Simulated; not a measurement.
## Run report: RbSr, single-point calculation

The run: single-point calculation of RbSr (defect cell, 2 atoms in the cell). Method and program: DFT, PBE, all-electron LAPW, scalar-relativistic, no spin polarisation.

It belongs to a series of runs on one base structure; here: atom 1 (Rb) replaced by Sr, LAPW.

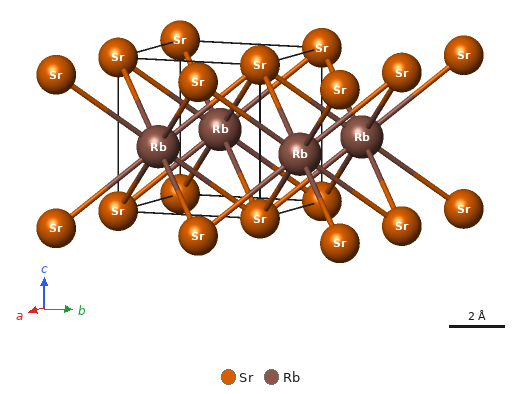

**Figure 1.** The structure (ball-and-stick view of the cell of the calculation, repeated 2 × 2 × 1, seen slightly off an axis). An atom can appear more than once, as a periodic image. Near neighbours in the periodic cell (some may lie outside the picture): Sr has 8 Rb at 4.91 Å; Rb has 8 Sr at 4.91 Å.

## Input file
```yaml
crystal:
  lattice:
    - [5.6718008064, 0.0, 0.0]
    - [0.0, 5.6718008064, 0.0]
    - [0.0, 0.0, 5.6718008064]
  atoms:
    - { symbol: Sr, position: [0.0, 0.0, 0.0] }
    - { symbol: Rb, position: [0.5, 0.5, 0.5] }
kpoints:
  mp_grid: { grid: [5, 5, 5] }
scf:
  occupations: { method: fermi_dirac, width: 0.0816 }
hamiltonian:
  xc: pbe
  pseudopotentials: { kind: all_electron, lapw: { basis_error: 0.001 } }
output:
  forces: true
  stress: true
  eigenvalues: true
```

Run on 1 thread of Arm Neoverse V2, 24 GiB of memory available, shared host.

Command:
```bash
dft run input.yaml --threads 1 --pin off --max-ram 2560MiB --backend cpu --events-out ev --progress --plain --runs-dir out
```

## What the program printed
```
LAPW: plane waves up to 3.569 Å⁻¹, error target 1.0e-3 eV per atom; small_component_spin mean_spin; Rb in spheres of 2.481 Å, 9 of its electrons in bands, Dirac shells []; Sr in spheres of 2.430 Å, 10 of its electrons in bands, Dirac shells [] (how accurate: hamiltonian.pseudopotentials.lapw.basis_error, Limitations)
Engine: dft, aarch64-unknown-linux-gnu
Pseudopotentials: kind: all_electron
Pseudopotential: Sr, LAPW, valence charge 10, lapw/all_electron/scalar/gaussian/Sr, Koelling and Harmon's equation, gaussian nucleus
Pseudopotential: Rb, LAPW, valence charge 9, lapw/all_electron/scalar/gaussian/Rb, Koelling and Harmon's equation, gaussian nucleus
Functional definition: PBE
  parameter kappa = 0.804
  parameter beta = 0.06672455060314922
  exchange = pbe_x(kappa = kappa, mu = beta*pi^2/3)
  correlation = pbe_c(beta = beta)
Crystal: 2 atoms, lattice volume = 182.458 Å³
Basis set: ecut = 48.51852450955334 eV, 147 PW (Γ), exchange–correlation at level 2
Bands: 14, of which v1, the nominal top of the filled ones, is band 10 counted from 1 (9 counted from 0)
Symmetry: 48 space group operations
Space group: Pm-3m (ITA 221), of the structure as read, at distance tolerance 5.7e-5 Å
k-points: 10 of 125
Non-local potential: Sr, projectors of the file, none
Non-local potential: Rb, projectors of the file, none
Initial density: superposition of atomic densities (chi_scale 0.1, normalization cell, long waves kept (reshape's long-wave potential 0.00 eV rms))
Initial wavefunctions: plane waves of lowest kinetic energy (no species holds an atomic orbital)
Functional: x = pbe(κ = 0.804, μ = 0.2195149727645171), c = pbe(β = 0.06672455060314922)
iter 1 solved again at ethr=9.97e-5 eV; its pass at ethr=1.00e-1 eV (dr2=1.89e-2 eV) is discarded
SCF iter   1: F=—  HF=-167641.171605 eV  |F-HF|=—  |Δ(HF+E_count)|=         —  Δρ=1.97e-3  dr2=1.95e-2  ethr=9.97e-5  ⟨swp⟩=5.3  Hψ=1116  notcnv=0
preconditioner: auto → Resta (q_TF=auto, 1.871 Å⁻¹)  ε∞=6.2  [insulator: Δε(μ)=0.203 eV  Ē_g=2.095 eV  σ=0.082 eV  W_gap=0.54  n_scr=18 (ndim 8)  ℏωp=4.8 eV  f_vac=0.000  D(μ)=1.95/eV (n_scr^D=6)  ε∞_Penn≈6.2]
SCF iter   2: F=—  HF=-167641.179030 eV  |F-HF|=—  |Δ(HF+E_count)|=   7.42e-3  Δρ=1.37e-3  dr2=1.04e-2  ethr=9.97e-5  ⟨swp⟩=2.0  Hψ=467  notcnv=0
SCF iter   3: F=—  HF=-167641.183705 eV  |F-HF|=—  |Δ(HF+E_count)|=   4.67e-3  Δρ=4.87e-4  dr2=1.68e-3  ethr=5.45e-5  ⟨swp⟩=2.9  Hψ=479  notcnv=0
SCF iter   4: F=—  HF=-167641.184085 eV  |F-HF|=—  |Δ(HF+E_count)|=         —  Δρ=1.91e-4  dr2=2.88e-4  ethr=8.84e-6  ⟨swp⟩=2.1  Hψ=470  notcnv=0
the basis was enlarged: its passes take 77.9 KiB over the memory plan, 1 of 1 planned eigensolver slots
iter 5 solved again at ethr=5.87e-8 eV; its pass at ethr=1.52e-6 eV (dr2=1.11e-5 eV) is discarded
SCF iter   5: F=—  HF=-167641.184099 eV  |F-HF|=—  |Δ(HF+E_count)|=   1.38e-5  Δρ=4.18e-5  dr2=1.10e-5  ethr=5.87e-8  ⟨swp⟩=2.5  Hψ=787  notcnv=0
SCF iter   6: F=—  HF=-167641.184093 eV  |F-HF|=—  |Δ(HF+E_count)|=   5.62e-6  Δρ=2.00e-5  dr2=1.85e-6  ethr=5.81e-8  ⟨swp⟩=2.0  Hψ=469  notcnv=0
SCF iter   7: F=—  HF=-167641.184094 eV  |F-HF|=—  |Δ(HF+E_count)|=   7.56e-7  Δρ=5.62e-6  dr2=1.80e-7  ethr=9.71e-9  ⟨swp⟩=2.7  Hψ=485  notcnv=0
SCF iter   8: F=-167641.184094 eV  HF=-167641.184094 eV  |F-HF|=4.45e-9  |Δ(HF+E_count)|=   1.12e-7  Δρ=2.70e-6  dr2=5.94e-8  ethr=9.49e-10  ⟨swp⟩=2.4  Hψ=473  notcnv=0
SCF 1 converged in 8 iterations: F = -167641.184094 eV  dr2 = 5.94e-8
SCF converged after 8 iterations
Free energy (F): -167641.184094 eV
Harris-Foulkes:  -167641.184094 eV  (|F-HF|=4.45e-9)
Internal energy: -167641.138730 eV  (E = F + TS)
E sigma→0 (E₀):  -167641.161412 eV
Entropy (-TS):   -0.045364 eV (-22.682 meV/atom)
Fermi energy:    2.554649 eV
--- Per-component energies (eV) ---
  E_band       = -280.294472
  E_kinetic    = 172486.547659
  E_xc         = -5603.347080
  E_electrostatic = -334524.339308  (all electrons and nuclei)
  E_smearing   = -0.045364  (= −TS)
  E_closure    = 0.000000  (closes the sum)
  E_atoms      = -167639.190296  (free atoms, spherical and without spin; not in F)
  Σ components = -167641.184094   (vs F -167641.184094, Δ=0.00e0)
  Basis errors (estimates in eV, not in F): energy 3.2e-4 per atom: plane waves 2.9e-4 (1.5e-4 summed), levels above the bands 1.4e-12, relativity 4.6e-8, radial functions 3.2e-5, core shells 3.9e-7; eigenvalues (radial functions only) 2.4e-6; not estimated: angular momenta, meshes, grids; target (lapw.basis_error) 1.0e-3; muffin-tin radii Rb 2.481 Å, Sr 2.430 Å
--- Forces (eV/Å), atoms counted from 1 ---
  atom   1  Sr    -0.00000000    -0.00000000     0.00000000
  atom   2  Rb     0.00000000     0.00000000     0.00000000
  max |Σ_I F_I| component: 6.68e-33 eV/Å
--- Stress (GPa, compression-positive) ---
       -0.900898      -0.000000       0.000000
       -0.000000      -0.900898      -0.000000
        0.000000      -0.000000      -0.900898
  P = ⅓ Tr σ = -0.9009 GPa (-9.009 kbar)
--- Band table (eV; the first three rows and the last of 10) ---
  k-point 0: bands = ["-35.2538", "-25.8926", "-17.1764", "-17.1764", "-17.1764", "-9.9731", "-9.9731", "-9.9731", "0.1338", "3.1946", "3.1946", "4.6534", "4.6534", "4.6534"]
  k-point 1: bands = ["-35.2537", "-25.8926", "-17.1774", "-17.1763", "-17.1763", "-9.9786", "-9.9727", "-9.9727", "0.3527", "2.9493", "3.3118", "4.4565", "4.4565", "4.6844"]
  k-point 2: bands = ["-35.2537", "-25.8924", "-17.1791", "-17.1762", "-17.1762", "-9.9875", "-9.9720", "-9.9720", "0.9489", "2.0745", "3.5660", "4.2434", "4.2434", "4.7948"]
  k-point 9: bands = ["-35.2536", "-25.8921", "-17.1787", "-17.1787", "-17.1787", "-9.9844", "-9.9843", "-9.9843", "2.3903", "3.1826", "3.1861", "3.1861", "3.5183", "3.5183"]
```

## Key numbers

```csv
quantity,value
outcome,converged
electrons in bands (core shells apart),19
free energy,−167641.1841 eV
Fermi energy,2.555 eV
pressure,−0.90 GPa
largest force (length of the vector),under 0.001 eV/Å
wall time,1.4 s
peak memory,0.2 GiB
```
